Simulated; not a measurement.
# Amorphous C: valence band and core levels, part 2 of 7

Aim: make a small model of amorphous C and see how disorder spreads its core levels and valence spectrum.

DFT, LDA, plane-wave PAW, scalar-relativistic; PAW set soft_1.

So far: The structure; Relaxing the atoms.

### Step 3. Dynamics at 3500 K

A short run with the thermostat set to 3500 K, starting from rest and too brief to equilibrate, lets the random network rearrange; the cutoff and mesh are cut down, since only a plausible structure is wanted. It starts from the last accepted geometry of the run before, which hadn't met its force target.

Input file input.yaml:

```yaml
crystal:
  lattice:
    - [6.8554839657, 0.0, 0.0]
    - [0.0, 6.8554839657, 0.0]
    - [0.0, 0.0, 6.8554839657]
  atoms:
    - { symbol: C, position: [-0.01427164, 0.1568429, 0.87841457] }
    - { symbol: C, position: [0.57491025, 0.16111962, 0.39889175] }
    - { symbol: C, position: [0.53718571, 0.26595817, 0.57487801] }
    - { symbol: C, position: [0.02758974, 0.24097876, 0.52561249] }
    - { symbol: C, position: [0.45402849, 0.63682696, 0.66768503] }
    - { symbol: C, position: [0.94489011, 0.14392507, 0.6765852] }
    - { symbol: C, position: [0.69637082, 0.32473769, 0.05603149] }
    - { symbol: C, position: [0.98665332, 0.21904785, 0.32756608] }
    - { symbol: C, position: [0.95628537, 0.57354725, 0.38093634] }
    - { symbol: C, position: [0.81649611, -0.02153356, 0.65429502] }
    - { symbol: C, position: [0.30870424, 0.78710242, 0.67189436] }
    - { symbol: C, position: [0.61566259, 0.87373087, 0.33190757] }
    - { symbol: C, position: [0.77110019, 0.92363647, 0.18477893] }
    - { symbol: C, position: [0.88504094, 0.38879983, 0.43386609] }
    - { symbol: C, position: [0.21354393, 0.73990662, 0.22442311] }
    - { symbol: C, position: [0.41061448, 0.617025, 0.19717893] }
    - { symbol: C, position: [0.45584718, 1.01981611, 0.29442575] }
    - { symbol: C, position: [0.8656534, 0.20243385, 1.02315825] }
    - { symbol: C, position: [0.57964208, 0.65010859, 1.04166781] }
    - { symbol: C, position: [0.29962057, 0.06301335, 0.18163313] }
    - { symbol: C, position: [0.20823986, 0.90247312, 0.06633667] }
    - { symbol: C, position: [0.44109329, 0.46478469, 0.80040403] }
    - { symbol: C, position: [1.0403407, 0.62606711, 0.20621345] }
    - { symbol: C, position: [0.70497663, 0.41285765, 0.56593087] }
    - { symbol: C, position: [0.38070864, 0.39693609, 0.21462088] }
    - { symbol: C, position: [0.91592848, 0.64961526, 0.72907792] }
    - { symbol: C, position: [0.87345197, 0.83920508, 0.82696146] }
    - { symbol: C, position: [0.57889276, 0.30357609, 0.21996726] }
    - { symbol: C, position: [0.24157974, 0.87001691, 0.84275684] }
    - { symbol: C, position: [0.90606922, 0.61565165, 1.06047962] }
    - { symbol: C, position: [0.77630595, 0.50362177, 0.75169485] }
    - { symbol: C, position: [0.56607455, 0.67279845, 0.33207298] }
    - { symbol: C, position: [0.39553561, 0.29957564, 0.70159919] }
    - { symbol: C, position: [0.88350524, 0.08612827, 0.19446009] }
    - { symbol: C, position: [0.01486824, 0.68459674, 0.54478065] }
    - { symbol: C, position: [0.05797009, 0.94916844, 0.90465415] }
    - { symbol: C, position: [0.22350807, 0.2635423, 0.21816009] }
    - { symbol: C, position: [0.62668938, 0.47679653, 0.91798785] }
    - { symbol: C, position: [0.18294478, 0.78213049, 0.49356107] }
    - { symbol: C, position: [0.7621847, 0.78091861, 1.02573736] }
    - { symbol: C, position: [0.57308193, 0.58118537, 0.51565929] }
    - { symbol: C, position: [0.69259662, 0.9883381, 0.49737962] }
kpoints:
  mp_grid: { grid: [1, 1, 1] }
scf:
  occupations: { method: fermi_dirac, width: 0.1 }
  n_extra_bands: 27
hamiltonian:
  xc: lda
  pseudopotentials: { kind: paw, paw: { folder: soft_1 }, xc_functional: pbe }
output:
  forces: true
basis:
  ecutwfc: 320
md:
  timestep: 1.5
  n_steps: 495
  ensemble: nvt_langevin
  temperature: 3500
  seed: 2
```

Started as:

```console
dft run input.yaml --threads 8 --pin off --max-ram 23552MiB --backend cpu --events-out ev --progress --plain --runs-dir out
```

Numbers of over 12 decimals in the logs are rounded to 6 here.

The program printed:

```text
Warning: md: disabling space-group detection — thermal motion breaks the input geometry's symmetry, so no spatial operation reduces the k-mesh or symmetrises the density; time reversal is kept, so that k and −k are solved as one point where they differ and the mesh holds both, and exact exchange and, on two spinor components, a DFT+U term hold to it where the run has them: on two components no moment then forms, and  [...]
[...]
Crystal: 42 atoms, lattice volume = 322.192 Å³
Basis set: ecut = 320 eV, 4139 PW (Γ)
Bands: 111, of which v1, the nominal top of the filled ones, is band 84 counted from 1 (83 counted from 0)
Symmetry: 1 space group operations
k-points: 1
[...]
SCF iter   1: F=—  HF=-10177.825846 eV  |F-HF|=—  |Δ(HF+E_count)|=         —  Δρ=1.29e-1  dr2=4.79e1  ethr=3.10e-3  ⟨swp⟩=6.0  Hψ=481  notcnv=0  defer=7
[...]
SCF iter  11: F=-10158.128261 eV  HF=-10158.128261 eV  |F-HF|=6.91e-11  |Δ(HF+E_count)|=   2.51e-8  Δρ=1.18e-6  dr2=5.89e-9  ethr=2.50e-11  ⟨swp⟩=4.0  Hψ=348  notcnv=0
SCF 1 converged in 11 iterations: F = -10158.128261 eV  dr2 = 5.89e-9
[...]
md step     0: t =     0.00 fs  T =     0.0 K  F+E_penalty+E_count = -10158.12826091 eV  E_kin = 0.000000 eV  (11 SCF iters)
[...]
SCF iter   7: F=-10158.118911 eV  HF=-10158.118911 eV  |F-HF|=2.22e-8  |Δ(HF+E_count)|=   2.53e-8  Δρ=3.39e-6  dr2=3.31e-8  ethr=2.50e-11  ⟨swp⟩=4.0  Hψ=347  notcnv=0
SCF 2 converged in 7 iterations: F = -10158.118911 eV  dr2 = 3.31e-8
[...]
md step     1: t =     1.50 fs  T =   118.2 K  F+E_penalty+E_count = -10158.11891136 eV  E_kin = 0.641505 eV  (7 SCF iters)
[...]
SCF iter   8: F=-10158.025948 eV  HF=-10158.025948 eV  |F-HF|=1.23e-8  |Δ(HF+E_count)|=   2.14e-9  Δρ=2.16e-6  dr2=1.68e-8  ethr=2.50e-11  ⟨swp⟩=4.0  Hψ=345  notcnv=0
SCF 3 converged in 8 iterations: F = -10158.025948 eV  dr2 = 1.68e-8
[...]
md step     2: t =     3.00 fs  T =   231.9 K  F+E_penalty+E_count = -10158.02594766 eV  E_kin = 1.258864 eV  (8 SCF iters)
[... from here on, the SCF cycles and remarks between the steps are left out ...]
md step     3: t =     4.50 fs  T =   319.5 K  F+E_penalty+E_count = -10157.79628897 eV  E_kin = 1.734495 eV  (8 SCF iters)
md step     4: t =     6.00 fs  T =   344.7 K  F+E_penalty+E_count = -10157.48639179 eV  E_kin = 1.871379 eV  (8 SCF iters)
md step     5: t =     7.50 fs  T =   344.2 K  F+E_penalty+E_count = -10157.13497487 eV  E_kin = 1.868582 eV  (7 SCF iters)
md step     6: t =     9.00 fs  T =   371.8 K  F+E_penalty+E_count = -10156.78703436 eV  E_kin = 2.018441 eV  (8 SCF iters)
md step     7: t =    10.50 fs  T =   400.9 K  F+E_penalty+E_count = -10156.46346426 eV  E_kin = 2.176444 eV  (8 SCF iters)
md step     8: t =    12.00 fs  T =   453.7 K  F+E_penalty+E_count = -10156.14770169 eV  E_kin = 2.463178 eV  (8 SCF iters)
md step     9: t =    13.50 fs  T =   480.8 K  F+E_penalty+E_count = -10155.76890260 eV  E_kin = 2.610181 eV  (8 SCF iters)
md step    10: t =    15.00 fs  T =   467.1 K  F+E_penalty+E_count = -10155.33972464 eV  E_kin = 2.535707 eV  (9 SCF iters)
md step    11: t =    16.50 fs  T =   505.3 K  F+E_penalty+E_count = -10155.04117807 eV  E_kin = 2.743438 eV  (8 SCF iters)
md step    12: t =    18.00 fs  T =   565.0 K  F+E_penalty+E_count = -10154.95299021 eV  E_kin = 3.067252 eV  (8 SCF iters)
md step    13: t =    19.50 fs  T =   678.2 K  F+E_penalty+E_count = -10154.95519478 eV  E_kin = 3.681778 eV  (8 SCF iters)
md step    14: t =    21.00 fs  T =   683.6 K  F+E_penalty+E_count = -10154.98502237 eV  E_kin = 3.711283 eV  (8 SCF iters)
md step    15: t =    22.50 fs  T =   716.9 K  F+E_penalty+E_count = -10155.02411106 eV  E_kin = 3.891776 eV  (7 SCF iters)
md step    16: t =    24.00 fs  T =   853.8 K  F+E_penalty+E_count = -10154.97932811 eV  E_kin = 4.635089 eV  (8 SCF iters)
md step    17: t =    25.50 fs  T =   938.9 K  F+E_penalty+E_count = -10154.80560506 eV  E_kin = 5.097258 eV  (8 SCF iters)
md step    18: t =    27.00 fs  T =   915.6 K  F+E_penalty+E_count = -10154.48139611 eV  E_kin = 4.970471 eV  (8 SCF iters)
md step    19: t =    28.50 fs  T =   948.4 K  F+E_penalty+E_count = -10154.00714973 eV  E_kin = 5.149003 eV  (7 SCF iters)
md step    20: t =    30.00 fs  T =   804.0 K  F+E_penalty+E_count = -10153.54877368 eV  E_kin = 4.364628 eV  (10 SCF iters)
md step    21: t =    31.50 fs  T =   869.9 K  F+E_penalty+E_count = -10153.23423317 eV  E_kin = 4.722745 eV  (8 SCF iters)
md step    22: t =    33.00 fs  T =   935.9 K  F+E_penalty+E_count = -10153.02877788 eV  E_kin = 5.081055 eV  (9 SCF iters)
md step    23: t =    34.50 fs  T =  1001.0 K  F+E_penalty+E_count = -10152.80567502 eV  E_kin = 5.434558 eV  (8 SCF iters)
md step    24: t =    36.00 fs  T =  1050.7 K  F+E_penalty+E_count = -10152.53513045 eV  E_kin = 5.704277 eV  (8 SCF iters)
md step    25: t =    37.50 fs  T =  1033.1 K  F+E_penalty+E_count = -10152.33524481 eV  E_kin = 5.608422 eV  (8 SCF iters)
md step    26: t =    39.00 fs  T =  1152.0 K  F+E_penalty+E_count = -10152.27370787 eV  E_kin = 6.254011 eV  (9 SCF iters)
md step    27: t =    40.50 fs  T =  1230.5 K  F+E_penalty+E_count = -10152.21025389 eV  E_kin = 6.680306 eV  (8 SCF iters)
md step    28: t =    42.00 fs  T =  1270.6 K  F+E_penalty+E_count = -10152.17507007 eV  E_kin = 6.898102 eV  (9 SCF iters)
md step    29: t =    43.50 fs  T =  1354.1 K  F+E_penalty+E_count = -10152.14709653 eV  E_kin = 7.351162 eV  (8 SCF iters)
md step    30: t =    45.00 fs  T =  1417.7 K  F+E_penalty+E_count = -10151.87694546 eV  E_kin = 7.696338 eV  (10 SCF iters)
md step    31: t =    46.50 fs  T =  1311.9 K  F+E_penalty+E_count = -10151.26570574 eV  E_kin = 7.122400 eV  (8 SCF iters)
md step    32: t =    48.00 fs  T =  1438.7 K  F+E_penalty+E_count = -10150.42306384 eV  E_kin = 7.810670 eV  (9 SCF iters)
md step    33: t =    49.50 fs  T =  1378.3 K  F+E_penalty+E_count = -10149.56712548 eV  E_kin = 7.482715 eV  (9 SCF iters)
md step    34: t =    51.00 fs  T =  1273.8 K  F+E_penalty+E_count = -10149.12704590 eV  E_kin = 6.915167 eV  (9 SCF iters)
md step    35: t =    52.50 fs  T =  1443.0 K  F+E_penalty+E_count = -10149.29597890 eV  E_kin = 7.834183 eV  (9 SCF iters)
md step    36: t =    54.00 fs  T =  1547.9 K  F+E_penalty+E_count = -10149.68768546 eV  E_kin = 8.403322 eV  (9 SCF iters)
md step    37: t =    55.50 fs  T =  1483.2 K  F+E_penalty+E_count = -10149.82294923 eV  E_kin = 8.051950 eV  (10 SCF iters)
md step    38: t =    57.00 fs  T =  1546.5 K  F+E_penalty+E_count = -10149.46578204 eV  E_kin = 8.395609 eV  (9 SCF iters)
md step    39: t =    58.50 fs  T =  1556.5 K  F+E_penalty+E_count = -10148.73735102 eV  E_kin = 8.449935 eV  (9 SCF iters)
[...]
md step    53: t =    79.50 fs  T =  1899.1 K  F+E_penalty+E_count = -10149.74626964 eV  E_kin = 10.310288 eV  (7 SCF iters)
md step    54: t =    81.00 fs  T =  1745.2 K  F+E_penalty+E_count = -10149.57591141 eV  E_kin = 9.474772 eV  (7 SCF iters)
md step    55: t =    82.50 fs  T =  1665.0 K  F+E_penalty+E_count = -10149.38480630 eV  E_kin = 9.039133 eV  (7 SCF iters)
md step    56: t =    84.00 fs  T =  1645.6 K  F+E_penalty+E_count = -10149.15771756 eV  E_kin = 8.933938 eV  (8 SCF iters)
md step    57: t =    85.50 fs  T =  1770.2 K  F+E_penalty+E_count = -10148.87464368 eV  E_kin = 9.610482 eV  (8 SCF iters)
md step    58: t =    87.00 fs  T =  1814.6 K  F+E_penalty+E_count = -10148.46534236 eV  E_kin = 9.851223 eV  (8 SCF iters)
md step    59: t =    88.50 fs  T =  1699.0 K  F+E_penalty+E_count = -10147.90041901 eV  E_kin = 9.223650 eV  (8 SCF iters)
md step    60: t =    90.00 fs  T =  1619.6 K  F+E_penalty+E_count = -10147.50523314 eV  E_kin = 8.792750 eV  (10 SCF iters)
md step    61: t =    91.50 fs  T =  1543.4 K  F+E_penalty+E_count = -10147.52056850 eV  E_kin = 8.379185 eV  (8 SCF iters)
md step    62: t =    93.00 fs  T =  1713.5 K  F+E_penalty+E_count = -10147.77797982 eV  E_kin = 9.302496 eV  (8 SCF iters)
md step    63: t =    94.50 fs  T =  1925.4 K  F+E_penalty+E_count = -10148.20180844 eV  E_kin = 10.452986 eV  (8 SCF iters)
SCF iter   1: F=—  HF=-10148.717451 eV  |F-HF|=—  |Δ(HF+E_count)|=         —  Δρ=2.42e-3  dr2=1.52e-2  ethr=1.71e-4  ⟨swp⟩=4.0  Hψ=267  notcnv=0  defer=10
[...]
SCF iter   8: F=-10148.709757 eV  HF=-10148.709757 eV  |F-HF|=2.78e-8  |Δ(HF+E_count)|=   3.86e-8  Δρ=2.50e-6  dr2=3.26e-8  ethr=2.50e-11  ⟨swp⟩=2.0  Hψ=384  notcnv=0
SCF 65 converged in 8 iterations: F = -10148.709757 eV  dr2 = 3.26e-8
[...]
md step    64: t =    96.00 fs  T =  2179.8 K  F+E_penalty+E_count = -10148.70975684 eV  E_kin = 11.834201 eV  (8 SCF iters)
SCF iter   1: F=—  HF=-10148.995590 eV  |F-HF|=—  |Δ(HF+E_count)|=         —  Δρ=2.30e-3  dr2=1.32e-2  ethr=9.04e-5  ⟨swp⟩=4.0  Hψ=331  notcnv=0  defer=10
[...]
SCF iter   5: F=—  HF=-10148.991464 eV  |F-
```

Wall time 4 min (8 threads of Arm Neoverse V1, shared host); peak memory 0.4 GiB; 24 min of CPU time.

The trajectory, sampled:

```tsv
time (fs)	T (K)	potential (meV/atom)
0.0	0	0.0
49.5	1378	203.8
99.0	2429	220.7
148.5	2764	339.0
198.0	2699	360.8
247.5	2509	324.7
297.0	3407	251.0
346.5	2547	351.5
396.0	2871	261.5
445.5	3930	252.5
495.0	3085	324.6
544.5	3847	264.2
594.0	3497	230.9
643.5	4242	328.7
693.0	4132	267.2
742.5	4692	268.8
```

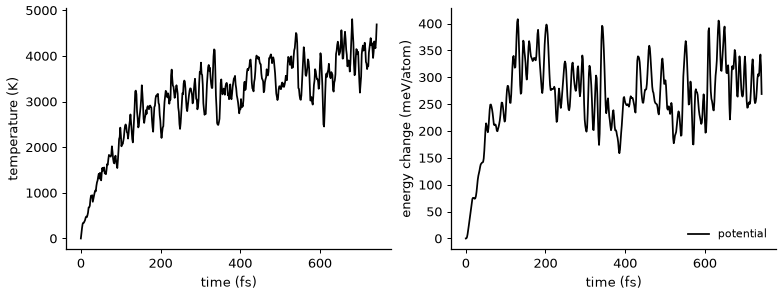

Temperature and energies against time.

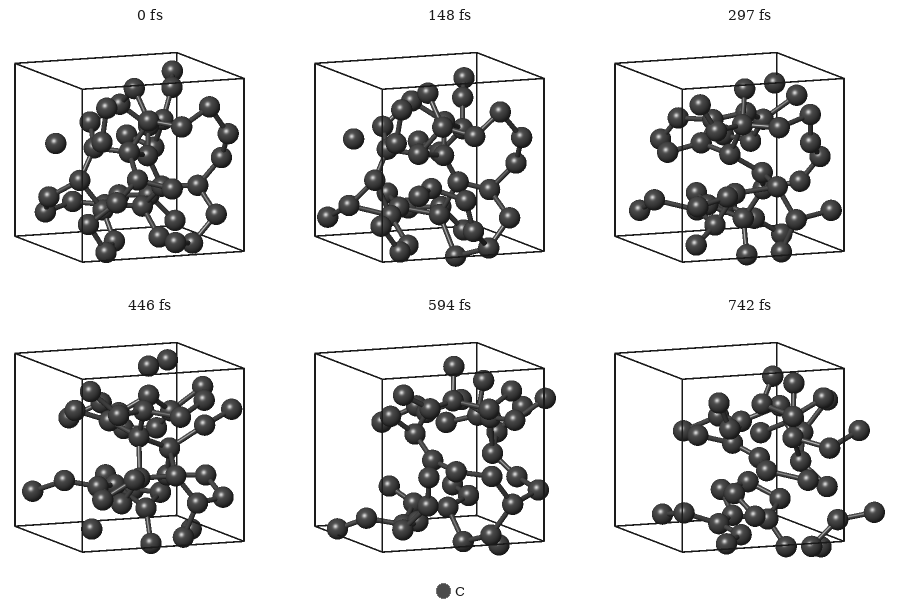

6 frames of the run. Bonds to atoms that aren't drawn are left out.

Mean square displacement at the end: C 0.99 Å².

The pair distribution g(r), C–C has structure finer than the step of the table below, so its rows give means over 0.25 Å, whole bins alone (the curve runs from 0.0300 to 4.77 Å). Peaks (Å: height): 1.470: 2.89, 2.489: 1.57, 3.929: 1.26, 4.589: 1.17.

From the last frames. Table of pair distribution g(r), C–C by r; means over each step:

```tsv
r (Å)	pair distribution g(r), C–C
0.75	0
1.00	0.00135
1.25	0.977
1.50	1.97
1.75	0.408
2.00	0.302
2.25	0.801
2.50	1.37
2.75	1.04
3.00	0.942
3.25	0.901
3.50	1.07
3.75	1.11
4.00	1.05
4.25	0.947
4.50	1.11
```

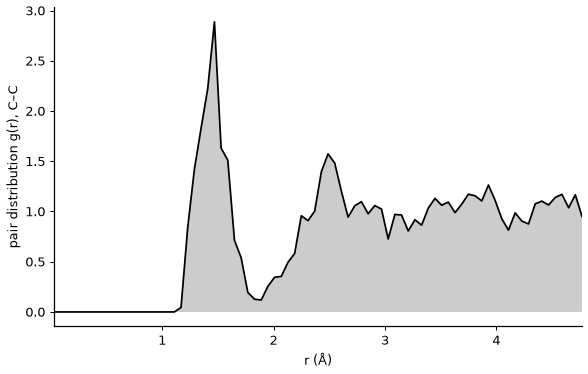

Pair distribution g(r), C–C against r.

Beyond half the shortest lattice vector, 3.4 Å, g(r) counts periodic images.

This step gave:

| Quantity | Value |
| --- | --- |
| free energy | -10146.8366 eV |
| energy at zero smearing | -10146.7648 eV |
| smearing term TS | 0.1438 eV |
| Fermi energy | 8.416 eV |
| gap by band count | 0.4697 eV |
| symmetry operations | 1 |

(Continued in part 3 of 7.)

[Logs are printed without paths, hosts, clocks, repeated set-up lines and the standing remarks that a program may print on its own settings, such as how far it seeks lower states.]

[Hosts, paths, dates, database ids (printed as entryN), source tags and the programs' standing remarks are cut or masked in the printed files.]

[Maps of the electrostatic potential energy from the program leave out the sawtooth potential of an applied field or a dipole correction, so their vacuum need not be flat; work functions include it.]
